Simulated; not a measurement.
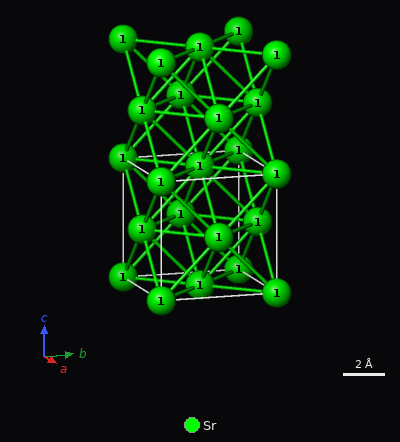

**Figure 1.** The input geometry (ball-and-stick view of the cell 4 times as large as that of the calculation, set on its symmetry axes, repeated 1 × 1 × 2, seen slightly off an axis; atoms are numbered from 1 in the order of the input). An atom can appear more than once, as a periodic image. Near neighbours in the periodic cell (some may lie outside the picture): Sr has 12 Sr at 4.20 Å.

# Geometry relaxation, with input and output: Sr

Sr (1 atom in the cell), computed with DFT, PBEsol, PAW with the program's default frozen-core files, scalar-relativistic, no spin polarisation.

The structure was built on a prototype by a generator; it need not be a known phase. It belongs to a series of runs on one base structure; here: cell relaxed at zero pressure. Figures and captions count atoms from 1; the log counts them from 0 in places.

## Input
```yaml
crystal:
  lattice:
    - [0.0, 2.9668574272, 2.9668574272]
    - [2.9668574272, 0.0, 2.9668574272]
    - [2.9668574272, 2.9668574272, 0.0]
  atoms:
    - { symbol: Sr, position: [0.0, 0.0, 0.0] }
kpoints:
  mp_grid: { grid: [12, 12, 12] }
scf:
  occupations: { method: fermi_dirac, width: 0.05 }
hamiltonian:
  xc: pbesol
  pseudopotentials: { kind: paw }
output:
  forces: true
  stress: true
  write_density: true
  write_potential: true
  elf: true
  volumetric_format: npy
relax:
  f_tol: 0.005
  max_steps: 40
  cell: {}
```

Command:
```bash
dft run input.yaml --threads 1 --pin off --max-ram 3584MiB --backend cpu --events-out ev --progress --plain --runs-dir out
```

## What the program printed
```
Engine: dft, aarch64-unknown-linux-gnu
Pseudopotentials: kind: paw
Pseudopotential: Sr, paw, valence charge 10, recommended cutoff 420 eV (normal), Sr.paw
Functional definition: PBEsol
  exchange = pbesol_x
  correlation = pbesol_c
Crystal: 1 atoms, lattice volume = 52.230 Å³
Basis set: ecut = 420 eV, 965 PW (Γ), exchange–correlation on 60×60×60 points (8 copies of the dense FFT grid, shifted against one another)
Bands: 9, of which v1, the nominal top of the filled ones, is band 5 counted from 1 (4 counted from 0)
Symmetry: 48 space group operations
Space group: Fm-3m (ITA 225), of the structure as read, at distance tolerance 3.7e-5 Å
k-points: 72 of 1728
Non-local potential: Sr, projectors of the file, l = 0: 3, l = 1: 2, l = 2: 2
PAW form: soft (Blöchl's): semilocal exchange-correlation on the pseudo side does not see the compensation charge
PAW frozen core: Sr, regenerated for the run's functional, and the local potential with it (the file was generated under x = pbe(κ = 0.804, μ = 0.2195149727645171), c = pbe(β = 0.06672455060314922))
PAW one-centre angular grid: Sr, 110 points (default); XC on 64 Gauss nodes
Initial density: superposition of atomic densities (neutral atoms: chi_scale 0, normalization atom), corrected by the library's trained network
Initial wavefunctions: pseudopotential atomic-orbital guess
Functional: x = pbesol(κ = 0.804, μ = 0.12345679012345678), c = pbesol(β = 0.046)
SCF iter   1: F=—  HF=-3492.217605 eV  |F-HF|=—  |Δ(HF+E_count)|=         —  Δρ=1.34e-3  dr2=7.60e-4  ethr=1.77e-3  ⟨swp⟩=6.8  Hψ=5719  notcnv=0
preconditioner: auto → none  [metal: Δε(μ)=0.030 eV  Ē_g=3.579 eV  σ=0.050 eV  W_gap=0.15  n_scr=8 (ndim 8)  ℏωp=7.3 eV  f_vac=0.000  D(μ)=1.22/eV (n_scr^D=8)  sad-step TF]
SCF iter   2: F=—  HF=-3492.218131 eV  |F-HF|=—  |Δ(HF+E_count)|=   5.25e-4  Δρ=6.50e-4  dr2=2.66e-4  ethr=7.60e-6  ⟨swp⟩=2.5  Hψ=1659  notcnv=0
SCF iter   3: F=—  HF=-3492.218129 eV  |F-HF|=—  |Δ(HF+E_count)|=   1.40e-6  Δρ=1.47e-4  dr2=1.35e-5  ethr=2.66e-6  ⟨swp⟩=1.3  Hψ=669  notcnv=0
SCF iter   4: F=—  HF=-3492.218125 eV  |F-HF|=—  |Δ(HF+E_count)|=   4.82e-6  Δρ=4.28e-5  dr2=6.42e-7  ethr=1.35e-7  ⟨swp⟩=2.5  Hψ=998  notcnv=0
iter 5 did not close the SCF: its close was put off for the readings that it lacked (scf_convergence_deferred on its scf_iter line)
SCF iter   5: F=-3492.218124 eV  HF=-3492.218125 eV  |F-HF|=7.37e-9  |Δ(HF+E_count)|=   8.76e-8  Δρ=7.51e-6  dr2=1.37e-8  ethr=6.42e-9  ⟨swp⟩=2.8  Hψ=1056  notcnv=0
SCF iter   6: F=-3492.218124 eV  HF=-3492.218124 eV  |F-HF|=4.78e-10  |Δ(HF+E_count)|=   5.51e-9  Δρ=1.52e-6  dr2=7.94e-10  ethr=1.37e-10  ⟨swp⟩=6.2  Hψ=3538  notcnv=0
SCF 1 converged in 6 iterations: F = -3492.218124 eV  dr2 = 7.94e-10
  greatest PAW one-centre occupation: 0.988 electrons in one spin orbital (limit 2), on the Sr atom at site 0 (counted from 0), in its partial waves of l = 0
relax step   1: F+E_penalty+E_count = -3492.21812450 eV  Δ(F+E_penalty+E_count) = +0.000e0 eV  max|allowed force component| = 0.000e0 eV/Å  Δτ_max = 0.0000 Å  P = -0.072 GPa  Ω = 52.230 Å³  (6 SCF iters, dr2 threshold 1.00e-7 eV, accepted)
Crystal: 1 atoms, lattice volume = 52.128 Å³
Initial density: handed on by an earlier stage of this run
Initial wavefunctions: those handed on with the density
iter 1 solved again at ethr=4.15e-9 eV; its pass at ethr=3.10e-3 eV (dr2=4.15e-7 eV) is discarded
SCF iter   1: F=—  HF=-3492.218164 eV  |F-HF|=—  |Δ(HF+E_count)|=         —  Δρ=2.28e-5  dr2=3.13e-7  ethr=4.15e-9  ⟨swp⟩=3.0  Hψ=6254  notcnv=0
preconditioner: auto → none  [metal: Δε(μ)=0.033 eV  Ē_g=3.576 eV  σ=0.050 eV  W_gap=0.17  n_scr=8 (ndim 8)  ℏωp=7.3 eV  f_vac=0.000  D(μ)=1.21/eV (n_scr^D=8)]
SCF iter   2: F=—  HF=-3492.218164 eV  |F-HF|=—  |Δ(HF+E_count)|=   2.35e-7  Δρ=1.06e-5  dr2=7.26e-8  ethr=3.13e-9  ⟨swp⟩=1.0  Hψ=648  notcnv=0
SCF iter   3: F=-3492.218164 eV  HF=-3492.218164 eV  |F-HF|=6.37e-11  |Δ(HF+E_count)|=   7.85e-9  Δρ=7.78e-7  dr2=2.53e-10  ethr=1.29e-10  ⟨swp⟩=7.0  Hψ=3609  notcnv=0
SCF 2 converged in 3 iterations: F = -3492.218164 eV  dr2 = 2.53e-10
relax step   2: F+E_penalty+E_count = -3492.21816407 eV  Δ(F+E_penalty+E_count) = -3.957e-5 eV  max|allowed force component| = 0.000e0 eV/Å  Δτ_max = 0.0000 Å  P = -0.048 GPa  Ω = 52.128 Å³  energy of the carried Pulay correction = +1.446e-6 eV  (3 SCF iters, dr2 threshold 1.29e-8 eV, accepted)
Initial wavefunctions: pseudopotential atomic-orbital guess (no wavefunctions were taken with the density)
iter 1 solved again at ethr=1.29e-7 eV; its pass at ethr=3.10e-3 eV (dr2=1.29e-5 eV) is discarded
SCF iter   1: F=—  HF=-3492.218163 eV  |F-HF|=—  |Δ(HF+E_count)|=         —  Δρ=1.80e-6  dr2=5.31e-10  ethr=1.29e-7  ⟨swp⟩=4.4  Hψ=8166  notcnv=0
eigensolver tolerance schedule: the retry pair's looser diagonalisation over-reported the residual by 24260.47 of it (diagonalisation noise at an unbounded share of the residual, at the tolerance the schedule requests for it); recorded, not acted on — ethr = c·dr2/N_el stays at c = 1.0e-1
SCF iter   2: F=—  HF=-3492.218162 eV  |F-HF|=—  |Δ(HF+E_count)|=   5.34e-7  Δρ=4.19e-7  dr2=2.72e-11  ethr=5.31e-12  ⟨swp⟩=3.7  Hψ=1404  notcnv=0
SCF iter   3: F=-3492.218162 eV  HF=-3492.218162 eV  |F-HF|=3.64e-12  |Δ(HF+E_count)|=  2.86e-11  Δρ=1.73e-7  dr2=4.96e-12  ethr=1.00e-12  ⟨swp⟩=8.0  Hψ=3908  notcnv=0
SCF 3 converged in 3 iterations: F = -3492.218162 eV  dr2 = 4.96e-12
relax step   3: F+E_penalty+E_count = -3492.21816245 eV  Δ(F+E_penalty+E_count) = +1.621e-6 eV  max|allowed force component| = 0.000e0 eV/Å  Δτ_max = 0.0000 Å  P = -0.048 GPa  Ω = 52.128 Å³  stress off target by 4.77e-2 GPa  SCF on the basis re-selected at this cell (its energy is not comparable with the rows above)  (3 SCF iters)
```

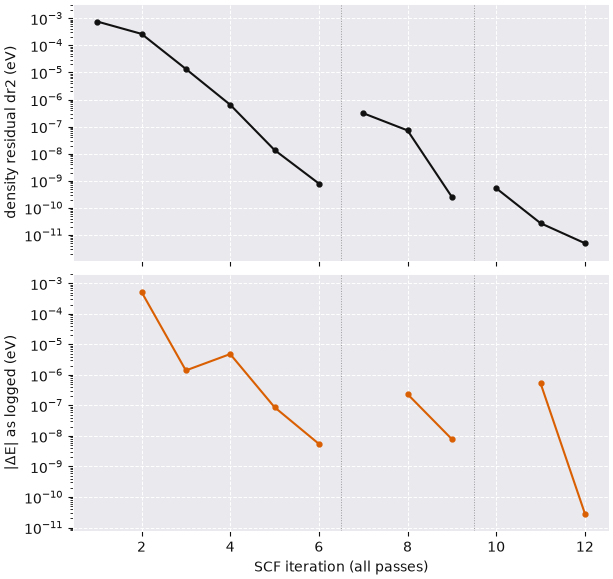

**Figure 2.** Convergence of the self-consistent field: density residual dr2 and size of the energy change against the SCF iteration. The dotted lines part the SCF passes of the relaxation: geometry steps, rejected trials and re-solves on a re-selected basis. The passes take 6, 3 and 3 iterations.

```
basis re-selected at this cell: Δ(F+E_penalty+E_count) = +1.621e-6 eV, ΔP = -0.000 GPa vs the last step (what re-selecting the basis moved, of the pressure what is left beyond the Pulay correction that the steps carried, after the strain that the cell walked since its last selection, with what the two solves' SCF thresholds leave and, on support functions, any second-order correction that the steps lacked; it is no measure of the basis error at this ecutwfc). This SCF's stress stands 4.77e-2 GPa from its target on what of the cell is left free (relax.cell.stress_tol is 5.00e-2 GPa) and its largest allowed force component is 0.00e0 eV/Å (relax.f_tol is 5.00e-3 eV/Å): within both
SCF converged after 3 iterations
Free energy (F): -3492.218162 eV
Harris-Foulkes:  -3492.218162 eV  (|F-HF|=3.64e-12)
Internal energy: -3492.208042 eV  (E = F + TS)
E sigma→0 (E₀):  -3492.213102 eV
Entropy (-TS):   -0.010120 eV (-10.120 meV/atom)
Fermi energy:    5.365932 eV
--- Per-component energies (eV) ---
  E_band       = -132.162764
  E_kinetic    = 241.749565
  E_local      = -757.373473  (includes V_loc(G=0)·N_el)
  E_nonlocal   = 204.324719
  E_hartree    = 189.809366
  E_xc         = -169.593545
  E_vxc        = -158.763741  (∫ρ·V_xc dr)
  E_paw        = -2644.579655  (= ΣΔE_a)
  E_vpaw       = -41.718572  (= ΣTr[D̂ρ^β])
  E_aug_tail   = -0.000001  (compensation charges beyond the density's cutoff)
  E_ewald      = -556.679364
  E_core_change = 0.134347  (= ΣΔE_core)
  E_smearing   = -0.010120  (= −TS)
  E_closure    = -0.000000  (closes the sum)
  Σ components = -3492.218162   (vs F -3492.218162, Δ=0.00e0)
--- Forces (eV/Å), atoms counted from 1 ---
  atom   1  Sr     0.00000000    -0.00000000    -0.00000000
  max |Σ_I F_I| component: 9.04e-32 eV/Å
--- Stress (GPa, compression-positive) ---
       -0.047700       0.000000       0.000000
        0.000000      -0.047700      -0.000000
        0.000000       0.000000      -0.047700
  P = ⅓ Tr σ = -0.0477 GPa (-0.477 kbar)
--- Band table (eV; the first three rows and the last of 72) ---
  k-point 0: bands = ["-31.0570", "-12.9473", "-12.9473", "-12.9473", "1.6189", "7.7541", "7.7541", "7.7541", "9.3181"]
  k-point 1: bands = ["-31.0558", "-12.9640", "-12.9495", "-12.9495", "1.7370", "7.5688", "7.8100", "7.8100", "9.2403"]
  k-point 2: bands = ["-31.0525", "-13.0091", "-12.9555", "-12.9555", "2.0790", "7.1353", "7.9189", "7.9189", "9.1287"]
  k-point 71: bands = ["-31.0328", "-13.1046", "-13.1046", "-13.0371", "5.3979", "6.0140", "6.0140", "7.7088", "10.7678"]
--- Relaxed structure (2 steps of the walk, 2 accepted, 1 SCFs on fresh bases) ---
  F+E_penalty+E_count = -3492.21816245 eV   max|allowed force component| = 0.000e0 eV/Å   (the final SCF, on the basis selected at the relaxed cell)
  cell:  # Å, volume = 52.1277 Å³
    - [1.2738430082238976e-35, 2.9649198745336562, 2.9649198745336562]
    - [2.9649198745336562, 1.2738430082238976e-35, 2.9649198745336562]
    - [2.9649198745336562, 2.9649198745336562, 3.821529024671693e-35]
  atoms:
    - { symbol: Sr, position: [0.0, 0.0, 0.0] }
```

## File rho_z.tsv
```
# z_ang	rho[e/angstrom^3]
# format = dft-planar-average/11
# lattice	0.000000000	2.964919875	2.964919875
# lattice	2.964919875	0.000000000	2.964919875
# lattice	2.964919875	2.964919875	0.000000000
# sites	1
# site	38	0.000000000	0.000000000	0.000000000
0.000000	4.294993e-1
0.139768	4.263926e-1
0.279535	4.133382e-1
0.419303	3.832419e-1
0.559071	3.336855e-1
0.698838	2.708970e-1
0.838606	2.065171e-1
0.978374	1.510554e-1
1.118141	1.096374e-1
1.257909	8.203174e-2
1.397677	6.513975e-2
1.537444	5.539657e-2
1.677212	4.998991e-2
1.816980	4.710506e-2
1.956747	4.571579e-2
2.096515	4.530606e-2
2.236283	4.571579e-2
2.376050	4.710506e-2
2.515818	4.998991e-2
2.655586	5.539657e-2
2.795353	6.513975e-2
2.935121	8.203174e-2
3.074889	1.096374e-1
3.214656	1.510554e-1
3.354424	2.065171e-1
3.494192	2.708970e-1
3.633959	3.336855e-1
3.773727	3.832419e-1
3.913495	4.133382e-1
4.053262	4.263926e-1
```

## File v_z.tsv
```
# z_ang	v_es[eV]	v_tot[eV]
# format = dft-planar-average/11
# xc	pbesol
# density_cutoff_ev	1680
# datasets	Sr=:simpson_from_first_knot:soft:shift=-676267
# lattice	0.000000000	2.964919875	2.964919875
# lattice	2.964919875	0.000000000	2.964919875
# lattice	2.964919875	2.964919875	0.000000000
# sites	1
# site	38	0.000000000	0.000000000	0.000000000
0.000000	-9.967208e0	-1.985518e1
0.139768	-9.460759e0	-1.927643e1
0.279535	-8.020897e0	-1.763012e1
0.419303	-5.877221e0	-1.517140e1
0.559071	-3.373802e0	-1.227863e1
0.698838	-8.965501e-1	-9.371468e0
0.838606	1.233272e0	-6.794712e0
0.978374	2.858123e0	-4.725528e0
1.118141	4.015903e0	-3.150106e0
1.257909	4.862846e0	-1.942855e0
1.397677	5.534734e0	-9.934777e-1
1.537444	6.067862e0	-2.701733e-1
1.677212	6.461222e0	2.296319e-1
1.816980	6.733809e0	5.350548e-1
1.956747	6.895190e0	6.910107e-1
2.096515	6.948679e0	7.384853e-1
2.236283	6.895190e0	6.910107e-1
2.376050	6.733809e0	5.350548e-1
2.515818	6.461222e0	2.296319e-1
2.655586	6.067862e0	-2.701733e-1
2.795353	5.534734e0	-9.934777e-1
2.935121	4.862846e0	-1.942855e0
3.074889	4.015903e0	-3.150106e0
3.214656	2.858123e0	-4.725528e0
3.354424	1.233272e0	-6.794712e0
3.494192	-8.965501e-1	-9.371468e0
3.633959	-3.373802e0	-1.227863e1
3.773727	-5.877221e0	-1.517140e1
3.913495	-8.020897e0	-1.763012e1
4.053262	-9.460759e0	-1.927643e1
```

## Trajectory as extended XYZ (Å, eV, eV/Å), 3 frames, from step=1 to step=3
```
1
Lattice="0.0000 2.9669 2.9669 2.9669 0.0000 2.9669 2.9669 2.9669 0.0000" Properties=species:S:1:pos:R:3:forces:R:3 step=1 energy=-3492.21812 pressure_GPa=-0.07
Sr    0.0000    0.0000    0.0000    0.0000   0.0000   0.0000
1
Lattice="0.0000 2.9649 2.9649 2.9649 0.0000 2.9649 2.9649 2.9649 0.0000" Properties=species:S:1:pos:R:3:forces:R:3 step=2 energy=-3492.21816 pressure_GPa=-0.05
Sr    0.0000    0.0000    0.0000    0.0000   0.0000   0.0000
1
Lattice="0.0000 2.9649 2.9649 2.9649 0.0000 2.9649 2.9649 2.9649 0.0000" Properties=species:S:1:pos:R:3:forces:R:3 step=3 energy=-3492.21816 pressure_GPa=-0.05
Sr    0.0000    0.0000    0.0000    0.0000   0.0000   0.0000
```

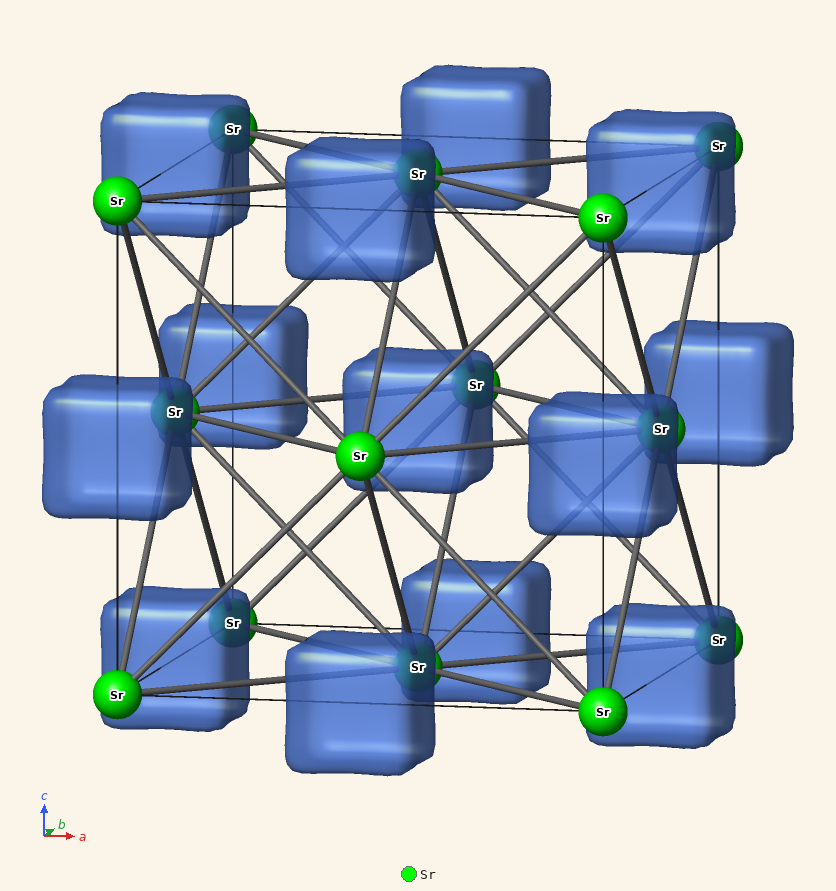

**Figure 3.** Isosurface of the electron localisation function at 0.55 (blue), seen slightly off an axis. Only the valence region is drawn (cores and ρ < 0.01 e/Å³ removed). Sticks mark near contacts. The outline is the cell set on symmetry axes. Along the contacts the grid gives the following. Sr–Sr (4.19 Å): the ELF is about 0.25 at the midpoint (no shared electron pair). In a PAW calculation such maps are meaningful between the atoms, not at the nuclei.

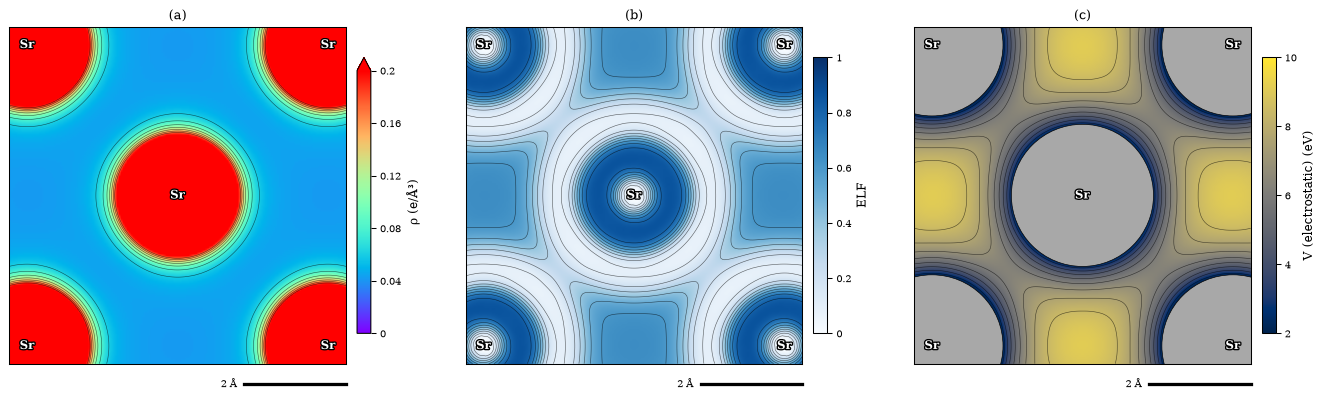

**Figure 4.** (a) valence pseudo-density; (b) ELF; (c) electrostatic potential (local pseudopotential plus Hartree) felt by an electron on the (100) plane of the conventional cell. Grey discs, where drawn, cover atomic cores. The section cuts through Sr sites. Sr–Sr (4.19 Å): ρ at the midpoint is about 0.04 e/Å³; the ELF is about 0.25 at the midpoint; no localised pair between them. Away from the nuclei the density in this plane falls to 0.04 e/Å³ at its lowest.5. The strong features right at Sr lie inside the PAW spheres (semicore, d or f shells) and say nothing about bonding. Outside the cores the potential energy rises away from the atoms and is highest about 2.9 Å from the nearest atoms; outside the discs it spans about 7 eV, and its zero is arbitrary.

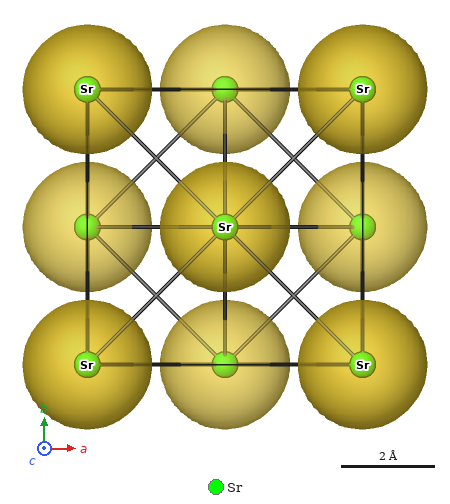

**Figure 5.** Isosurface of the valence electron density at 0.1 e/Å³ (yellow), seen along the c axis. Sticks mark near contacts. The outline is the cell set on symmetry axes. At this value the density breaks into separate islands; it holds about 80 % of the electrons treated as valence (semicore included). It is pinched off along the Sr–Sr (4.19 Å) contacts. On the grid the lowest density along these lines, outside the cores, is 0.04 e/Å³ (Sr–Sr, 4.19 Å).

## Results in brief

- outcome: converged
- space group (tolerance 0.01 Å): Fm-3m (225)
- electrons treated: 10
- free energy: −3492.2182 eV
- Fermi energy: 5.366 eV
- pressure: −0.05 GPa
- final volume: 52.13 Å³
- largest force (length of the vector) at the end: under 0.001 eV/Å
- final cell: a = 4.193 Å, b = 4.193 Å, c = 4.193 Å, α = 60.00°, β = 60.00°, γ = 60.00°
- hardware: 1 thread of Arm Neoverse V2, 112 GiB of memory available, shared host
- wall time: 5.1 s
- peak memory: 0.32 GiB
